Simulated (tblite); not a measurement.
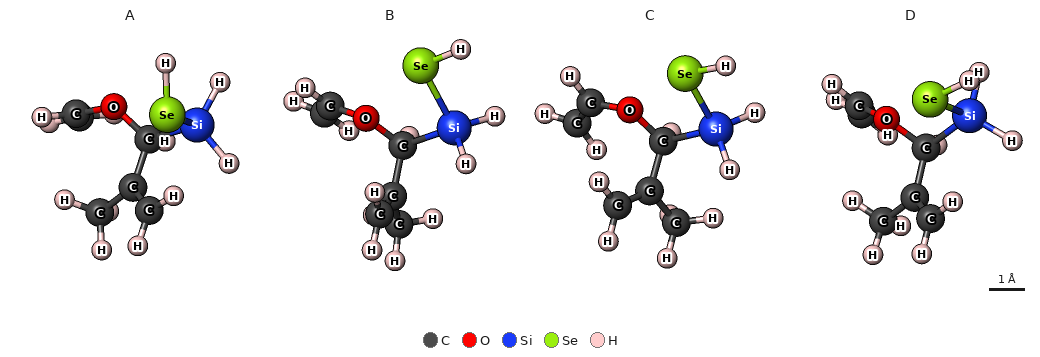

4 geometries from one relaxation of C6H12OSeSi, in shuffled order. A ball-and-stick model, seen from a free direction.

Level of theory: tblite 0.8.0, GFN2-xTB geometry optimisation, gas phase. 

**Put them in the order of the run, from the start to the converged end.**

A, D, B, C. They are steps 0, 85, 184, 293, at +123.9 kJ/mol, +23.5 kJ/mol, +11.9 kJ/mol relative to the last. The energy falls by 123.9 kJ/mol in 293 geometry steps. An H atom moves most after the best rigid fit: 2.91 Å. By element the largest moves are H 2.91 Å, C 1.69 Å, Se 1.49 Å, O 0.49 Å, Si 0.16 Å. Some distances before and after: O–Se 3.626 → 2.707 Å, C–Si 2.846 → 3.621 Å, H–Se 1.535 → 1.444 Å, C–Si 1.867 → 1.925 Å. Bond angles that change, for instance: Si–Se–H 111.0° → 96.2°, O–C–H 120.9° → 109.3°, O–C–Si 114.2° → 102.8°. Among other motions, groups turn about C–C by about 95°, Se–Si by about 75°, C–O by about 65°.

Time and hardware: the GFN2-xTB geometry optimisation behind this (21 atoms in its input) took 3.1 s (wall time) on one thread of Arm Neoverse V1, with a peak memory of 0.18 GiB. The host was shared with other jobs.
